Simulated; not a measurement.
# 1T-CaF2 monolayer in a perpendicular field, part 3 of 4

Wanted: the out-of-plane response of the 1T-CaF2 monolayer. A positive field points along +c.

Plane-wave DFT, LDA, built-in PAW (the session's first sound run).

So far. Step 7 (Single point, field 0.2 V/Å): The dipole is 0.0247 e·Å, and the gap 7.255 eV. Step 8 (Atoms held, field 0.3 V/Å): The dipole is 0.0371 e·Å, and the gap 7.154 eV.

## Step 9: Response, atoms held

This step: plane-wave DFT, LDA, built-in PAW; response to a field along the normal, atoms held.

The dipoles give the slope, and the difference of two potentials shows where the field is screened.

Numbers from this step:

```yaml
equivalent_conductor_thickness_p_eps_0ae: 2.098 Å
distance_between_the_outer_atoms: 1.851 Å
```

Dipole of the cell against applied field:

```csv
applied field (V/Å),dipole of the cell (e·Å)
-0.050,-0.00618
0.000,-1.8e-6
0.050,0.00618
0.100,0.0124
0.200,0.0247
0.300,0.0371
```

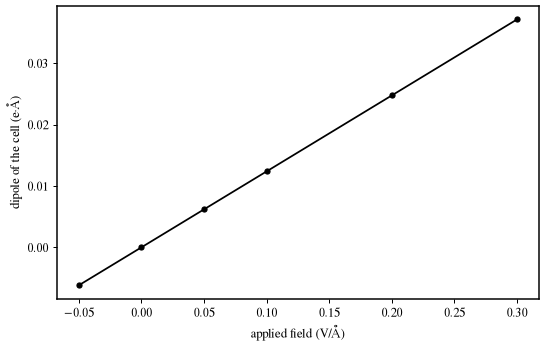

Dipole of the cell, plotted against applied field.

Local field over the applied field, running mean. From the potentials at -0.05 and 0.05 V/Å; running mean over 2.5 Å. Local field over applied field against z:

```csv
z (Å),local field over applied field
5,1.000
6,0.995
7,0.944
8,0.757
9,0.513
10,0.404
11,0.546
12,0.792
13,0.959
14,0.997
15,1.000
```

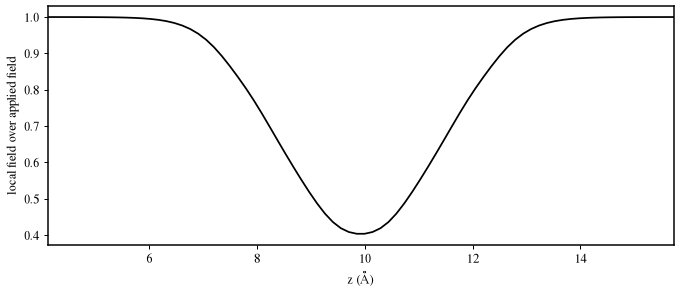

Local field over applied field, plotted against z.

The induced electron density oscillates, so the rows of the table below give means over windows of 0.5 Å about each position, cut where the curve ends. Its maxima inside the range that stand out by 2 % of the span (Å: e/Å³ per V/Å): 8.38: 0.00275, 9.12: 0.00180, 10.00: 6.0e-5, 11.03: -7.8e-4. Its minima: 8.82: 7.8e-4, 9.85: -6.0e-5, 10.73: -0.00180, 11.47: -0.00275.

Electrons, planar mean, per unit field. Induced electron density against z; means over each step:

```csv
z (Å),induced electron density (e/Å³ per V/Å)
4.5,2.4e-7
5.0,1.0e-6
5.5,4.4e-6
6.0,1.9e-5
6.5,7.2e-5
7.0,2.7e-4
7.5,8.3e-4
8.0,0.00200
8.5,0.00220
9.0,0.00134
9.5,5.8e-4
10.0,-1.2e-5
10.5,-0.00106
11.0,-0.00129
11.5,-0.00248
12.0,-0.00161
12.5,-6.0e-4
13.0,-1.8e-4
13.5,-4.8e-5
14.0,-1.2e-5
14.5,-2.9e-6
15.0,-6.7e-7
15.5,-1.6e-7
```

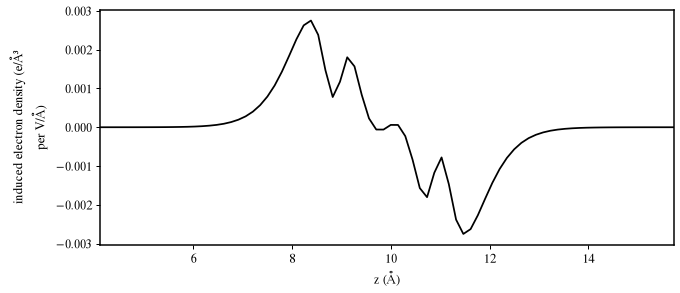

Induced electron density, plotted against z.

The smaller of the gaps on the path and on the k-mesh, counted as 0 under 0.03 eV; in a wide-gap layer a fall can come from a state in the tilted vacuum. Gap against applied field:

| applied field (V/Å) | gap (eV) |
| --- | --- |
| -0.050 | 7.32 |
| 0.000 | 7.33 |
| 0.050 | 7.32 |
| 0.100 | 7.31 |
| 0.200 | 7.26 |
| 0.300 | 7.15 |

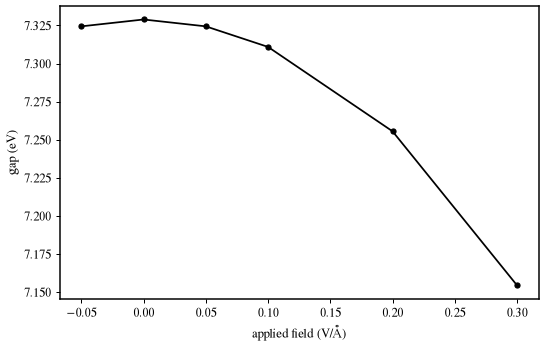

Gap against applied field.

By hand: between -0.05 and 0.05 V/Å the dipole changes by 0.01237 e·Å, a slope of 0.1237 e·Å²/V. A perfect conductor of thickness t has p = ε₀AEt, so t = 180.95 × 0.1237 / 10.664 = 2.10 Å (e/ε₀ = 180.95 V·Å, A in Å²).

The induced dipole is that of a conductor 2.10 Å thick.

## Step 10: Field on, atoms free, field 0.1 V/Å

This step: plane-wave DFT, LDA, built-in PAW.

Now the atoms may follow the field. A weak field makes forces of meV/Å to tens of meV/Å, so the force tolerance is set well below the usual one.

The input, input.yaml:

```yaml
crystal:
  lattice:
    - [3.5091688794, 0.0, 0.0]
    - [-1.7545844397, 3.0390293957, 0.0]
    - [0.0, 0.0, 19.8511204625]
  atoms:
    - { symbol: F, position: [0.6666666667, 0.3333333333, 0.4533749124] }
    - { symbol: Ca, position: [0.0, 0.0, 0.5] }
    - { symbol: F, position: [0.3333333333, 0.6666666667, 0.5466250876] }
kpoints:
  mp_grid: { grid: [12, 12, 1] }
hamiltonian:
  xc: lda
scf:
  occupations: { method: fermi_dirac, width: 0.05 }
  convergence: { dr2_threshold: 1.0e-10 }
efield:
  axis: 3
  dipole_correction: true
  ramp_position: 0.97
  ramp_width: 0.06
  amplitude: 0.1
relax:
  f_tol: 0.001
  max_steps: 60
output:
  write_potential: true
  write_density: true
  volumetric_format: npy
```

The run is started by

```sh
> dft run input.yaml --threads 2 --pin off --max-ram 3072MiB --backend cpu --events-out ev --progress --plain --runs-dir out
```

Numbers of over 12 decimals in the logs are rounded to 6 here.

The log of the run:

```text
[...]
Crystal: 3 atoms, lattice volume = 211.702 Å³
Basis set: ecut = 420 eV, 4141 PW (Γ)
Bands: 16, of which v1, the nominal top of the filled ones, is band 12 counted from 1 (11 counted from 0)
Symmetry: 6 space group operations
k-points: 19 of 144 (time reversal used)
[...]
SCF iter   1: F=—  HF=-3367.629111 eV  |F-HF|=—  |Δ(HF+E_count)|=         —  Δρ=4.56e-2  dr2=4.81e0  ethr=3.10e-3  p=0.023 e·Å  D=1.98e-2 V/Å  ΔV_dip=-0.39 eV  dr2_dipole=1.73e-4  V_vac-E_F(+/−)=10.05/8.70 eV  ⟨swp⟩=13.0  Hψ=2845  notcnv=0
[...]
SCF iter  11: F=-3365.976593 eV  HF=-3365.976593 eV  |F-HF|=6.82e-12  |Δ(HF+E_count)|=  1.36e-12  Δρ=4.12e-8  dr2=1.35e-12  ethr=1.00e-12  p=0.012 e·Å  D=1.06e-2 V/Å  ΔV_dip=-0.21 eV  dr2_dipole=3.81e-15  V_vac-E_F(+/−)=6.20/4.67 eV  ⟨swp⟩=7.0  Hψ=1602  notcnv=0
SCF 1 converged in 11 iterations: F = -3365.976593 eV  dr2 = 1.35e-12
[...]
relax step   1: F+E_penalty+E_count = -3365.97659339 eV  Δ(F+E_penalty+E_count) = +0.000e0 eV  max|allowed force component| = 9.139e-2 eV/Å  Δτ_max = 0.0000 Å  (11 SCF iters, accepted)
[...]
SCF iter   7: F=-3365.976950 eV  HF=-3365.976950 eV  |F-HF|=3.00e-11  |Δ(HF+E_count)|=   2.21e-9  Δρ=1.70e-7  dr2=3.00e-11  ethr=1.00e-12  p=0.019 e·Å  D=1.66e-2 V/Å  ΔV_dip=-0.33 eV  dr2_dipole=9.35e-14  V_vac-E_F(+/−)=6.13/4.73 eV  ⟨swp⟩=6.2  Hψ=1917  notcnv=0
SCF 2 converged in 7 iterations: F = -3365.976950 eV  dr2 = 3.00e-11
relax step   2: F+E_penalty+E_count = -3365.97695049 eV  Δ(F+E_penalty+E_count) = -3.571e-4 eV  max|allowed force component| = 1.520e-3 eV/Å  Δτ_max = 0.0051 Å  (7 SCF iters, accepted)
SCF iter   1: F=—  HF=-3365.976951 eV  |F-HF|=—  |Δ(HF+E_count)|=         —  Δρ=2.53e-6  dr2=6.59e-8  ethr=2.75e-9  p=0.019 e·Å  D=1.66e-2 V/Å  ΔV_dip=-0.33 eV  dr2_dipole=1.83e-8  V_vac-E_F(+/−)=6.13/4.73 eV  ⟨swp⟩=3.3  Hψ=999  notcnv=0
[...]
SCF iter   5: F=-3365.976951 eV  HF=-3365.976951 eV  |F-HF|=1.64e-11  |Δ(HF+E_count)|=  3.64e-11  Δρ=1.30e-7  dr2=2.32e-11  ethr=1.00e-12  p=0.019 e·Å  D=1.67e-2 V/Å  ΔV_dip=-0.33 eV  dr2_dipole=2.38e-12  V_vac-E_F(+/−)=6.13/4.73 eV  ⟨swp⟩=7.0  Hψ=1599  notcnv=0
SCF 3 converged in 5 iterations: F = -3365.976951 eV  dr2 = 2.32e-11
relax step   3: F+E_penalty+E_count = -3365.97695059 eV  Δ(F+E_penalty+E_count) = -9.960e-8 eV  max|allowed force component| = 6.470e-6 eV/Å  Δτ_max = 0.0001 Å  (5 SCF iters, accepted)
[...]
the band table was solved once a step of the walk had ended and its energy, with any forces and stress, was formed, with the checks that follow a solve (2036 applications of the Hamiltonian). They found nothing against the state; the energy, forces and stress were not computed again (output.eigenvalues in the input reference)
[...]
SCF converged after 5 iterations
Free energy (F): -3365.976951 eV
[...]
Internal energy: -3365.976951 eV  (E = F + TS)
E sigma→0 (E₀):  -3365.976951 eV
Fermi energy:    -3.185946 eV
Dipole field:    D = 0.016655 V/Å  (p = 0.019485 e·Å, saw-weighted, corrected)
Work function:   not extracted (applied field tilts the vacuum); planar V_es + V_field profile in the machine report
[...]
--- Forces (eV/Å), atoms counted from 1 ---
  atom   1  F     -0.00000000    -0.00000000     0.00000792
  atom   2  Ca     0.00000000    -0.00000000     0.00001580
  atom   3  F      0.00000000     0.00000000     0.00000427
  max |Σ_I F_I| component: 2.80e-5 eV/Å
--- Band table (eV; the first three rows and the last of 19) ---
  k-point 0: bands = [... 8 lower, -8.2524, -7.1822, -7.0822, -7.0822, 0.3854, 1.5256, 2.0865, 2.7417]
  k-point 1: bands = [... 8 lower, -8.2375, -7.1664, -7.1302, -7.1064, 0.5299, 1.6034, 2.1882, 2.6603]
  k-point 2: bands = [... 8 lower, -8.2148, -7.3096, -7.1739, -7.0521, 0.9188, 1.8077, 2.4288, 2.6203]
  k-point 18: bands = [... 8 lower, -8.0980, -7.2561, -7.2428, -7.2169, 2.3076, 2.5604, 2.5847, 4.4194]
--- Relaxed structure (3 steps of the walk, 3 accepted, 0 SCFs on fresh bases) ---
  F+E_penalty+E_count = -3365.97695059 eV   max|allowed force component| = 6.470e-6 eV/Å
  atoms:
    - { symbol: F, position: [0.666667, 0.333333, 0.453265] }
    - { symbol: Ca, position: [0, 0, 0.500262] }
    - { symbol: F, position: [0.333333, 0.666667, 0.546473] }
```

Elapsed: 7.9 s, on 2 threads of Arm Neoverse V1, shared host; peak memory 0.36 GiB.

Step by step:

| step | energy less that of the first step (eV) | largest force component (eV/Å) |
| --- | --- | --- |
| 1 | 0.0000 | 0.0914 |
| 2 | -0.0004 | 0.0015 |
| 3 | -0.0004 | 0.0000 |

The run keeps the 6 symmetry operations that it works with, so distortions that break them were not tested.

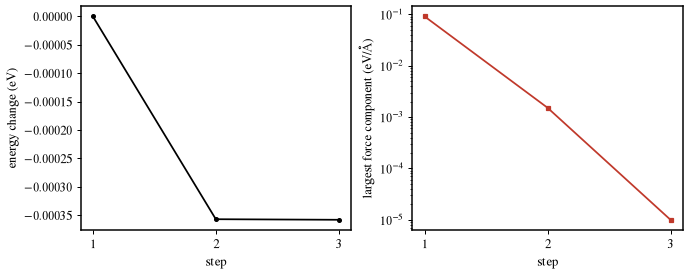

Energy and largest force along the relaxation.

Final coordinates:

```xyz
3
Lattice="3.5092 0.0000 0.0000 -1.7546 3.0390 0.0000 0.0000 0.0000 19.8511" Properties=species:S:1:pos:R:3
F     1.7546    1.0130    8.9978
Ca    0.0000    0.0000    9.9308
F     0.0000    2.0260   10.8481
```

Numbers from this step:

* gap on the k-mesh: 7.325 eV
* dipole along the normal: 0.01949 e·Å

The relaxation took 3 steps and lowered the energy by 3.6e-4 eV; the largest force on the free atoms ends at 6.0e-6 eV/Å.

The dipole is 0.0195 e·Å, and the gap on the mesh 7.325 eV.

## Step 11: Relaxing in the field, field -0.1 V/Å

The opposite sign, again from the field-free geometry; the difference of the two cancels what relaxes without a field.

input.yaml: that of step 10 with these lines changed.

```diff
@@ -21,3 +21,3 @@
   ramp_width: 0.06
-  amplitude: 0.1
+  amplitude: -0.1
 relax:
```

The log of the run:

```text
[...]
Crystal: 3 atoms, lattice volume = 211.702 Å³
Basis set: ecut = 420 eV, 4141 PW (Γ)
Bands: 16, of which v1, the nominal top of the filled ones, is band 12 counted from 1 (11 counted from 0)
Symmetry: 6 space group operations
k-points: 19 of 144 (time reversal used)
[...]
k-point 18: bands = [... 8 lower, -8.0980, -7.2561, -7.2428, -7.2169, 2.3076, 2.5604, 2.5847, 4.4194]
--- Relaxed structure (3 steps of the walk, 3 accepted, 0 SCFs on fresh bases) ---
  F+E_penalty+E_count = -3365.97695059 eV   max|allowed force component| = 5.625e-6 eV/Å
  atoms:
    - { symbol: F, position: [0.666667, 0.333333, 0.453527] }
    - { symbol: Ca, position: [0, 0, 0.499738] }
    - { symbol: F, position: [0.333333, 0.666667, 0.546735] }
[key lines of the parts left out:]
SCF converged after 5 iterations
Free energy (F): -3365.976951 eV
Fermi energy:    -3.185946 eV
Dipole field:    D = -0.016655 V/Å  (p = -0.019485 e·Å, saw-weighted, corrected)
```

Run time: 7.8 s. Hardware: 2 threads; peak memory 0.36 GiB; 15 s of CPU time.

Step by step:

```csv
step,energy less that of the first step (eV),largest force component (eV/Å)
1,0.0000,0.0914
2,-0.0004,0.0015
3,-0.0004,0.0000
```

Forces are held to the 6 operations that the run works with; a distortion that breaks them can't arise in this run.

Final coordinates:

```xyz
3
Lattice="3.5092 0.0000 0.0000 -1.7546 3.0390 0.0000 0.0000 0.0000 19.8511" Properties=species:S:1:pos:R:3
F     1.7546    1.0130    9.0030
Ca    0.0000    0.0000    9.9204
F     0.0000    2.0260   10.8533
```

This step gave:

- dipole along the normal: -0.01949 e·Å

The relaxation took 3 steps and lowered the energy by 3.6e-4 eV; the largest force on the free atoms ends at 6.0e-6 eV/Å.

The dipole is -0.0195 e·Å, and the gap on the mesh 7.325 eV.

## Step 12: Response, atoms relaxed

This step: plane-wave DFT, LDA, built-in PAW; response to a field along the normal, atoms relaxed.

The same analysis on the two relaxed runs holds the ionic part too; their mesh is coarser, so small differences from the held value can come from that.

Numbers from this step:

| Property | Result |
| --- | --- |
| equivalent conductor thickness p/(ε₀AE) | 3.306 Å |
| distance between the outer atoms | 1.850 Å |

The dipole of the cell by applied field:

```
applied field (V/Å)  dipole of the cell (e·Å)
            -0.1000                   -0.0195
             0.1000                    0.0195
```

The local field over applied field oscillates, so the rows of the table below give means over windows of 1 Å about each position, cut where the curve ends. Its maxima inside the range that stand out by 2 % of the span (Å: value): 8.1: 0.980, 9.9: 0.0803, 11.8: 0.980. Its minima: 7.4: 0.794, 9.3: -0.260, 10.6: -0.260, 12.5: 0.794.

Local field over the applied field, running mean. From the potentials at -0.1 and 0.1 V/Å; running mean over 2.5 Å. Local field over applied field against z; means over each step:

| z (Å) | local field over applied field |
| --- | --- |
| 5 | 1.000 |
| 6 | 0.993 |
| 7 | 0.890 |
| 8 | 0.875 |
| 9 | 0.0164 |
| 10 | -0.0294 |
| 11 | 0.151 |
| 12 | 0.887 |
| 13 | 0.917 |
| 14 | 0.995 |
| 15 | 1.000 |

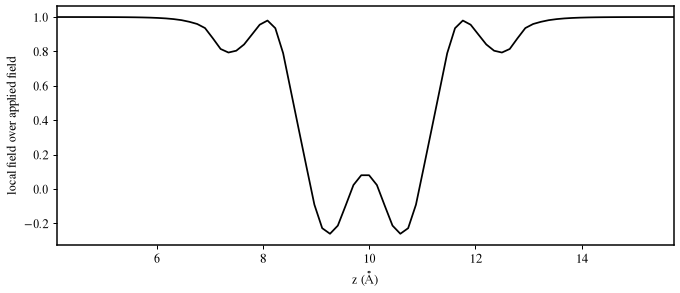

Local field over applied field, plotted against z.

Electrons, planar mean, per unit field. Table of induced electron density by z:

```
z (Å)  induced electron density (e/Å³ per V/Å)
    5                                   1.1e-6
    6                                   1.6e-5
    7                                   2.6e-4
    8                                  0.00479
    9                                  -0.0148
   10                                   0.0186
   11                                  -0.0204
   12                                 -0.00297
   13                                  -1.7e-4
   14                                  -1.0e-5
   15                                  -3.7e-7
```

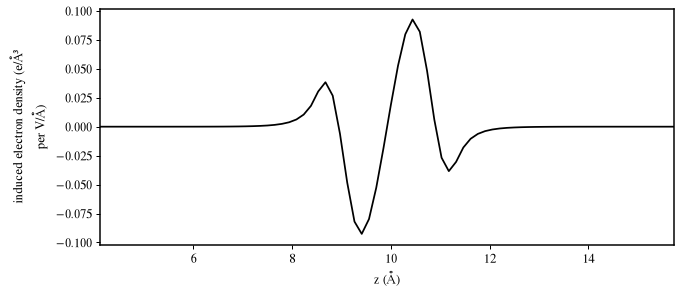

Induced electron density, plotted against z.

The induced dipole is that of a conductor 3.31 Å thick.

## Step 13: Same geometry, cutoff 420 eV, functional LDA

This step: plane-wave DFT, LDA, built-in PAW.

The geometry is kept and the functional is LDA; other changes against the main runs: SCF threshold 1.0e-10 → 1.0e-09 eV and k-mesh 18×18×1 → 6×6×1.

input.yaml, the sections that differ from step 11:

```yaml
kpoints:
  mp_grid: { grid: [6, 6, 1] }
scf:
  occupations: { method: fermi_dirac, width: 0.05 }
  convergence: { dr2_threshold: 1.0e-09 }
efield:
  axis: 3
  dipole_correction: true
  ramp_position: 0.97
  ramp_width: 0.06
  amplitude: 0.1
# crystal, hamiltonian, output: as in step 11
# relax: removed
```

The log of the run:

```text
[...]
Crystal: 3 atoms, lattice volume = 211.702 Å³
Basis set: ecut = 420 eV, 4141 PW (Γ)
Bands: 16, of which v1, the nominal top of the filled ones, is band 12 counted from 1 (11 counted from 0)
Symmetry: 6 space group operations
k-points: 7 of 36 (time reversal used)
[...]
SCF iter   1: F=—  HF=-3367.628985 eV  |F-HF|=—  |Δ(HF+E_count)|=         —  Δρ=4.56e-2  dr2=4.82e0  ethr=3.10e-3  p=0.023 e·Å  D=1.98e-2 V/Å  ΔV_dip=-0.39 eV  dr2_dipole=1.68e-4  V_vac-E_F(+/−)=10.07/8.73 eV  ⟨swp⟩=13.6  Hψ=1048  notcnv=0
[...]
SCF iter  10: F=-3365.976561 eV  HF=-3365.976561 eV  |F-HF|=1.96e-11  |Δ(HF+E_count)|=  2.52e-10  Δρ=2.64e-7  dr2=7.03e-11  ethr=4.17e-12  p=0.012 e·Å  D=1.06e-2 V/Å  ΔV_dip=-0.21 eV  dr2_dipole=6.66e-13  V_vac-E_F(+/−)=6.23/4.70 eV  ⟨swp⟩=6.1  Hψ=571  notcnv=0
SCF 1 converged in 10 iterations: F = -3365.976561 eV  dr2 = 7.03e-11
[...]
SCF converged after 10 iterations
Free energy (F): -3365.976561 eV
[...]
Internal energy: -3365.976561 eV  (E = F + TS)
E sigma→0 (E₀):  -3365.976561 eV
Fermi energy:    -3.217652 eV
Dipole field:    D = 0.010569 V/Å  (p = 0.012366 e·Å, saw-weighted, corrected)
Work function:   not extracted (applied field tilts the vacuum); planar V_es + V_field profile in the machine report
[...]
--- Band table (eV; the first three rows and the last of 7) ---
  k-point 0: bands = [... 8 lower, -8.2550, -7.1816, -7.0826, -7.0826, 0.3757, 1.5218, 2.0558, 2.7394]
  k-point 1: bands = [... 8 lower, -8.2172, -7.3097, -7.1741, -7.0516, 0.9072, 1.8115, 2.3983, 2.6124]
  k-point 2: bands = [... 8 lower, -8.0133, -7.3806, -7.3693, -6.9634, 1.8919, 2.0102, 3.0287, 3.4678]
  k-point 6: bands = [... 8 lower, -8.0852, -7.2721, -7.2271, -7.2170, 2.3055, 2.5554, 2.5852, 4.4187]
```

Elapsed: 1.8 s, on 2 threads; peak memory 0.33 GiB; 3.5 s of CPU time.

This step gave:

| Item | Value |
| --- | --- |
| dipole along the normal | 0.01237 e·Å |

The dipole is 0.0124 e·Å.

## Step 14: Same geometry, cutoff 420 eV, functional LDA (run 2)

The same run in the opposite field.

input.yaml: that of step 13 with these lines changed.

```diff
@@ -21,3 +21,3 @@
   ramp_width: 0.06
-  amplitude: 0.1
+  amplitude: -0.1
 output:
```

The log of the run:

```text
[...]
Crystal: 3 atoms, lattice volume = 211.702 Å³
Basis set: ecut = 420 eV, 4141 PW (Γ)
Bands: 16, of which v1, the nominal top of the filled ones, is band 12 counted from 1 (11 counted from 0)
Symmetry: 6 space group operations
k-points: 7 of 36 (time reversal used)
[...]
--- Band table (eV; the first three rows and the last of 7) ---
  k-point 0: bands = [... 8 lower, -8.2550, -7.1816, -7.0826, -7.0826, 0.3757, 1.5218, 2.0558, 2.7394]
  k-point 1: bands = [... 8 lower, -8.2172, -7.3097, -7.1741, -7.0516, 0.9072, 1.8115, 2.3983, 2.6124]
  k-point 2: bands = [... 8 lower, -8.0133, -7.3806, -7.3693, -6.9634, 1.8919, 2.0102, 3.0287, 3.4678]
  k-point 6: bands = [... 8 lower, -8.0852, -7.2721, -7.2271, -7.2169, 2.3055, 2.5554, 2.5852, 4.4187]
[key lines of the parts left out:]
SCF converged after 10 iterations
Free energy (F): -3365.976561 eV
Fermi energy:    -3.217651 eV
Dipole field:    D = -0.010570 V/Å  (p = -0.012366 e·Å, saw-weighted, corrected)
```

The job ended after 1.9 s (2 threads; peak memory 0.33 GiB).

The dipole is -0.0124 e·Å.

## Step 15: Response at this level

This step: plane-wave DFT, LDA, built-in PAW; response to a field along the normal, atoms held.

The two signs of the field give the slope at this level.

This step gave:

| Item | Value |
| --- | --- |
| equivalent conductor thickness p/(ε₀AE) | 2.098 Å |
| distance between the outer atoms | 1.851 Å |

The induced dipole is that of a conductor 2.10 Å thick.

## Step 16: Same geometry, cutoff 420 eV, functional PBE

This step: plane-wave DFT, PBE, built-in PAW.

The geometry is kept and the functional is PBE; other changes against the main runs: SCF threshold 1.0e-10 → 1.0e-09 eV and k-mesh 18×18×1 → 6×6×1.

input.yaml: that of step 14 with these lines changed.

```diff
@@ -12,3 +12,3 @@
 hamiltonian:
-  xc: lda
+  xc: pbe
 scf:
@@ -21,3 +21,3 @@
   ramp_width: 0.06
-  amplitude: -0.1
+  amplitude: 0.1
 output:
```

The log of the run:

```text
[...]
Crystal: 3 atoms, lattice volume = 211.702 Å³
Basis set: ecut = 420 eV, 4141 PW (Γ)
Bands: 16, of which v1, the nominal top of the filled ones, is band 12 counted from 1 (11 counted from 0)
Symmetry: 6 space group operations
k-points: 7 of 36 (time reversal used)
[...]
--- Band table (eV; the first three rows and the last of 7) ---
  k-point 0: bands = [... 8 lower, -7.8600, -6.8165, -6.7203, -6.7203, 0.7101, 1.6068, 2.0902, 3.2296]
  k-point 1: bands = [... 8 lower, -7.8207, -6.9398, -6.8090, -6.6902, 1.2227, 1.9733, 2.5025, 2.9839]
  k-point 2: bands = [... 8 lower, -7.6252, -7.0108, -7.0006, -6.6038, 2.2846, 2.4977, 3.2435, 3.7555]
  k-point 6: bands = [... 8 lower, -7.6914, -6.9054, -6.8599, -6.8516, 2.7521, 3.0844, 3.1138, 4.8199]
[key lines of the parts left out:]
SCF converged after 10 iterations
Free energy (F): -3439.329182 eV
Fermi energy:    -2.870776 eV
Dipole field:    D = 0.010538 V/Å  (p = 0.012328 e·Å, saw-weighted, corrected)
```

Run time: 1.9 s. Hardware: 2 threads; peak memory 0.33 GiB; 3.7 s of CPU time.

The dipole is 0.0123 e·Å.

[end of part 3 of 4]

[Logs are printed without paths, hosts, clocks, repeated set-up lines and the standing remarks that a program may print on its own settings, such as how far it seeks lower states.]

[Hosts, paths, dates, database ids (printed as entryN), source tags and the programs' standing remarks are cut or masked in the printed files.]

[Maps of the electrostatic potential energy from the program leave out the sawtooth potential of an applied field or a dipole correction, so their vacuum need not be flat; planar profiles and work functions include it.]
